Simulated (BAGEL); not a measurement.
**B2H4ClO− (SMILES [BH3-]B(O)Cl) at B3LYP/6-31G(d) (density fitting with qzvpp-jkfit, spherical functions)**

Aim: the energy change on altering one bond length of B2H4ClO− at B3LYP/6-31G* (density fitting with qzvpp-jkfit, spherical functions), from 2 runs. 

The calculation is run with BAGEL 1.2.2.

2 further runs of the same task are left out: 2 set aside as unsound or not needed.

### 1 The molecule

The species is B2H4ClO− (8 atoms), meant as a singlet with charge -1. SMILES: `[BH3-]B(O)Cl`. The shape is that of a GFN2-xTB optimisation. This is one conformer, not always the lowest.

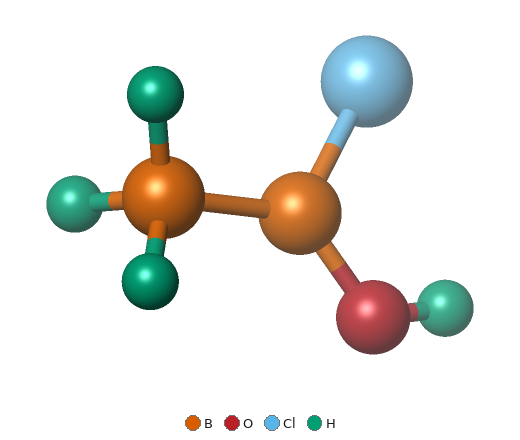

Viewed from a chosen angle; boron orange, oxygen red, chlorine blue, hydrogen teal.

### 2 The energy at B3LYP/6-31G(d) (density fitting with qzvpp-jkfit, spherical functions)

calc.json

```json
{ "bagel": [

{
  "title": "molecule",
  "basis": "6-31gs.json",
  "df_basis": "qzvpp-jkfit",
  "angstrom": true,
  "geometry": [
    { "atom": "B", "xyz": [   -0.447790,    1.016350,   -0.227060 ] },
    { "atom": "B", "xyz": [    0.233460,   -0.506760,    0.040260 ] },
    { "atom": "O", "xyz": [    1.006850,   -0.913170,    1.065530 ] },
    { "atom": "Cl", "xyz": [   -0.095510,   -1.942480,   -1.088400 ] },
    { "atom": "H", "xyz": [   -1.620560,    0.971210,    0.128850 ] },
    { "atom": "H", "xyz": [   -0.437240,    1.334120,   -1.405530 ] },
    { "atom": "H", "xyz": [    0.110170,    1.884620,    0.423290 ] },
    { "atom": "H", "xyz": [    1.250620,   -1.843890,    1.063070 ] }
  ]
},
{ "title": "ks", "xc_func": "b3lyp", "charge": -1 },
{ "title": "print", "file": "orbitals.molden", "orbitals": true }

]}
```

The basis set 6-31G* is read from a file made from the Basis Set Exchange's data (not shown).

On the command line:

```sh
BAGEL_NUM_THREADS=1 BAGEL calc.json > calc.out
```

Log:

```text
* using 1 threads per process

  ===============================================================
  ===============================================================

  *** Geometry ***

  { "atom" : "B", "xyz" : [     -0.846200,      1.920623,     -0.429081 ] },
  { "atom" : "B", "xyz" : [      0.441175,     -0.957638,      0.076080 ] },
  { "atom" : "O", "xyz" : [      1.902671,     -1.725641,      2.013560 ] },
  { "atom" : "Cl", "xyz" : [     -0.180488,     -3.670755,     -2.056778 ] },
  { "atom" : "H", "xyz" : [     -3.062415,      1.835321,      0.243491 ] },
  { "atom" : "H", "xyz" : [     -0.826264,      2.521121,     -2.656067 ] },
  { "atom" : "H", "xyz" : [      0.208191,      3.561416,      0.799902 ] },
  { "atom" : "H", "xyz" : [      2.363329,     -3.484447,      2.008911 ] },

  Number of auxiliary basis functions:      427

  Since a DF basis is specified, we compute 2- and 3-index integrals:
    o Being stored without compression. Storage requirement is 0.016 GB

  Number of basis functions:       68
  Number of electrons      :       39

    * METHOD: MOLECULE                             0.14

  *** Kohn-Sham DFT ***

    * Removing 14829 points whose weight is below 1.00e-10
    * Grid points: 104419

  === Nuclear Repulsion ===
   129.6752458119

       - DIIS with orbital gradients will be used.

  === KS iteration (b3lyp / 6-31gs.json) ===
      0       -545.89116672          0.13290186           0.21
      1       -512.38952716          0.21901185           0.20
      2       -526.35010424          0.13389322           0.20
      3       -546.56192960          0.20633852           0.20
      4       -569.06387447          0.14852293           0.20
      5       -568.59170479          0.17402174           0.20
      6       -567.26904700          0.17913269           0.20
      7       -555.48219533          0.20818983           0.21
      8       -552.44612689          0.11877464           0.20
      9       -572.90173267          0.11692850           0.20
     10       -580.80295887          0.08238006           0.20
     11       -586.13863835          0.05429236           0.20
     12       -579.51311882          0.09578086           0.20
     13       -577.66511201          0.10062484           0.20
     14       -580.66525239          0.11596867           0.20
     15       -587.45949013          0.01701536           0.20
     16       -587.55083891          0.01132598           0.20
     17       -587.62115771          0.00564974           0.20
     18       -587.62989132          0.00101931           0.20
     19       -587.63041566          0.00031409           0.20
     20       -587.63045794          0.00004562           0.20
     21       -587.63045859          0.00001009           0.20
     22       -587.63045863          0.00000354           0.20
     23       -587.63045864          0.00000021           0.20
     24       -587.63045864          0.00000008           0.20
     25       -587.63045864          0.00000002           0.20
     26       -587.63045864          0.00000001           0.20
    * SCF iteration converged.

    * Permanent dipole moment:
           (   -1.036678,     2.680262,    -0.343336) a.u.

    * METHOD: KS                                   5.75

    * METHOD: PRINT                                0.01

  ===============================================================
```

It took 6.3 s on 1 thread of Arm Neoverse V2, shared host; peak memory 0.35 GiB.

### 3 The distorted shape, same level

input.json

```json
{ "bagel": [

{
  "title": "molecule",
  "basis": "6-31gs.json",
  "df_basis": "qzvpp-jkfit",
  "angstrom": true,
  "geometry": [
    { "atom": "B", "xyz": [      -0.615189,       0.755852,      -0.422178 ] },
    { "atom": "B", "xyz": [       0.066061,      -0.767258,      -0.154858 ] },
    { "atom": "O", "xyz": [       0.839451,      -1.173668,       0.870412 ] },
    { "atom": "Cl", "xyz": [      -0.262909,      -2.202978,      -1.283518 ] },
    { "atom": "H", "xyz": [      -1.787959,       0.710712,      -0.066268 ] },
    { "atom": "H", "xyz": [      -0.604639,       1.073622,      -1.600648 ] },
    { "atom": "H", "xyz": [       0.110170,       1.884620,       0.423290 ] },
    { "atom": "H", "xyz": [       1.083221,      -2.104388,       0.867952 ] }
  ]
},

{
  "title": "ks",
  "xc_func": "b3lyp",
  "charge": -1
},

{
  "title": "print",
  "file": "orbitals.molden",
  "orbitals": true
}

]}
```

The basis set 6-31G* is read from a file made from the Basis Set Exchange's data (not shown).

On the command line:

```sh
BAGEL_NUM_THREADS=1 BAGEL input.json > input.out
```

Log:

```text
* using 1 threads per process

  ===============================================================
  ===============================================================

  *** Geometry ***

  { "atom" : "B", "xyz" : [     -1.162539,      1.428353,     -0.797801 ] },
  { "atom" : "B", "xyz" : [      0.124837,     -1.449907,     -0.292639 ] },
  { "atom" : "O", "xyz" : [      1.586332,     -2.217911,      1.644840 ] },
  { "atom" : "Cl", "xyz" : [     -0.496826,     -4.163025,     -2.425497 ] },
  { "atom" : "H", "xyz" : [     -3.378753,      1.343051,     -0.125228 ] },
  { "atom" : "H", "xyz" : [     -1.142602,      2.028852,     -3.024786 ] },
  { "atom" : "H", "xyz" : [      0.208191,      3.561416,      0.799902 ] },
  { "atom" : "H", "xyz" : [      2.046991,     -3.976717,      1.640192 ] },

  Number of auxiliary basis functions:      427

  Since a DF basis is specified, we compute 2- and 3-index integrals:
    o Being stored without compression. Storage requirement is 0.016 GB

  Number of basis functions:       68
  Number of electrons      :       39

    * METHOD: MOLECULE                             0.14

  *** Kohn-Sham DFT ***

    * Removing 14441 points whose weight is below 1.00e-10
    * Grid points: 104807

  === Nuclear Repulsion ===
   128.7465837616

       - DIIS with orbital gradients will be used.

  === KS iteration (b3lyp / 6-31gs.json) ===
      0       -546.19346509          0.13215154           0.21
      1       -514.34427999          0.22065756           0.20
      2       -526.86256578          0.13383979           0.20
      3       -546.49493426          0.20471230           0.20
      4       -568.92703023          0.14942923           0.20
      5       -568.14836235          0.17216335           0.20
      6       -566.99196172          0.17926059           0.20
      7       -556.83540277          0.20399398           0.20
      8       -552.86352609          0.12096485           0.20
      9       -574.36391643          0.11024341           0.20
     10       -582.07738513          0.07860886           0.20
     11       -586.21517869          0.05102047           0.19
     12       -581.09594593          0.08805978           0.20
     13       -582.05575477          0.08354395           0.21
     14       -586.81007037          0.03897923           0.20
     15       -587.57313156          0.00932756           0.20
     16       -587.59834204          0.00318332           0.20
     17       -587.60651705          0.00063170           0.20
     18       -587.60663085          0.00035814           0.20
     19       -587.60667969          0.00006407           0.21
     20       -587.60668154          0.00001060           0.20
     21       -587.60668159          0.00000376           0.21
     22       -587.60668159          0.00000101           0.21
     23       -587.60668160          0.00000024           0.20
     24       -587.60668160          0.00000020           0.20
     25       -587.60668160          0.00000007           0.19
     26       -587.60668160          0.00000001           0.19
    * SCF iteration converged.

    * Permanent dipole moment:
           (   -0.861891,     3.029896,    -0.119693) a.u.

    * METHOD: KS                                   5.82

    * METHOD: PRINT                                0.01

  ===============================================================
```

It took 6.3 s on 1 thread of Arm Neoverse V2, shared host; peak memory 0.35 GiB.

### 4 What came out

Level: B3LYP/6-31G* (density fitting with qzvpp-jkfit, spherical functions).

| quantity | value |
| --- | --- |
| first shape: total energy | -587.63046 Eh |
| first shape: HOMO energy | -1.35 eV |
| first shape: LUMO energy | 5.77 eV |
| first shape: HOMO–LUMO gap (to an unbound level, set by the basis) | 7.12 eV |
| distorted shape: total energy | -587.60668 Eh |
| distorted shape: HOMO energy | -1.06 eV |
| distorted shape: LUMO energy | 5.53 eV |
| distorted shape: HOMO–LUMO gap (to an unbound level, set by the basis) | 6.59 eV |
| energy change with the B1–H7 bond stretched from 1.220 to 1.586 Å | 0.647 eV |

What this shows: With the B1–H7 bond stretched from 1.220 to 1.586 Å the energy rises by 0.65 eV (62.4 kJ/mol). The first shape isn't relaxed at this level, so the change isn't measured from a minimum.
